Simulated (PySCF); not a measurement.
# C6H3O (doublet): what the fields show

```yaml
atoms:
  - { symbol: C, position_ang: [2.5317, 0.2293, 0.1235] }
  - { symbol: C, position_ang: [1.3321, 0.1705, 0.0752] }
  - { symbol: C, position_ang: [-0.0606, 0.0340, 0.0039] }
  - { symbol: C, position_ang: [-0.7552, -1.2037, -0.2680] }
  - { symbol: C, position_ang: [-2.0528, -0.8482, -0.2379] }
  - { symbol: O, position_ang: [-2.2500, 0.4343, 0.0141] }
  - { symbol: C, position_ang: [-1.0272, 0.9906, 0.1655] }
  - { symbol: H, position_ang: [3.5756, 0.3182, 0.1723] }
  - { symbol: H, position_ang: [-0.3154, -2.1599, -0.4481] }
  - { symbol: H, position_ang: [-0.9693, 2.0397, 0.3770] }
```

Geometry: GFN2-xTB.

All numbers below come from UKS B3LYP, pcH-1 on C H O, non-relativistic, mean-field spin-orbit, GIAO in PySCF 2.14.0, density-fitted response routines.

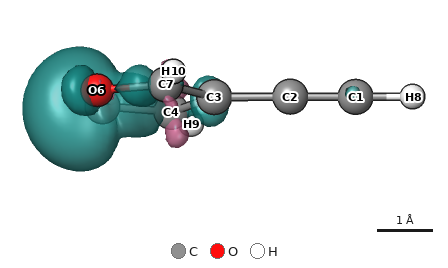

Figure 1. Isosurfaces of the spin density (α minus β) at +0.03 (teal) and −0.03 e/Å³ (pink), seen from one side.

**Describe the spin distribution.**

The unpaired spin (1 electron) lies mostly on C5 (about 0.8), in electrons by Hirshfeld's partition.

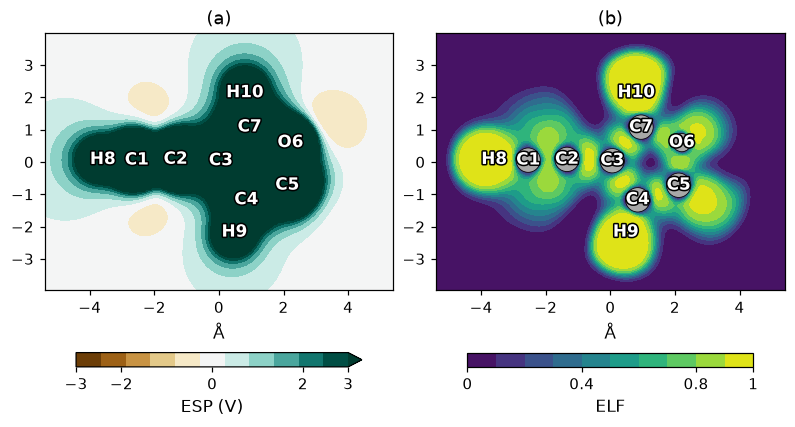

Figure 2. (a) electrostatic potential; (b) ELF on the molecular plane. Grey discs cover the atomic cores in the ELF map.

**Read the bonding off the picture.**

The section cuts through C, O and H sites. C–C (1.20 Å): the ELF peaks at about 0.85 between the atoms: a short, multiple covalent bond. C–O (1.32 Å): the ELF peaks at about 0.90 between the atoms, as expected for a polar covalent bond. C–H (1.05 Å): the ELF climbs to about 1 towards the hydrogen, as it does in any bond to H: a covalent bond by its length. C–C (1.35 Å): the ELF peaks at about 0.95 between the atoms: localised, covalent bonding. The ELF also peaks beside C5 and O6, away from the bonds: non-bonding electrons, paired or unpaired. In this plane, outside the dense part of the molecule, the potential is most negative (−0.8 V) near O6.

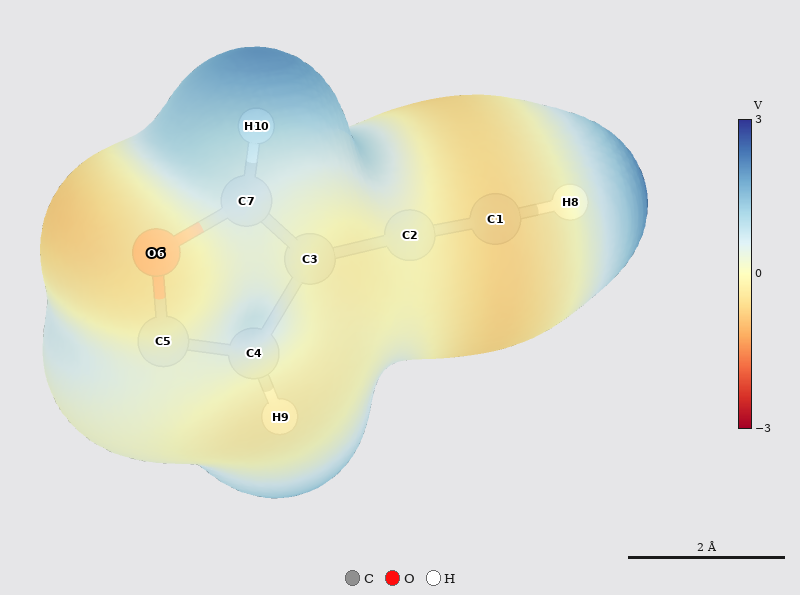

Figure 3. The molecular electrostatic potential painted on the density surface at 0.004 e/bohr³, seen at a tilt; the colour scale runs from red (negative) to blue (positive).

**Where is the surface potential most negative and most positive?**

The most negative region (about −0.8 V, or −18 kcal/mol for a unit charge) lies over C1, C2 and O6, the most positive (about +2.3 V, or +53 kcal/mol for a unit charge) over H8.

The PySCF run behind this (10 atoms in its input) needed 28 s of wall time on one thread of Arm Neoverse V2, with a peak memory of 0.8 GiB. The host was shared with other jobs, which can slow a run.
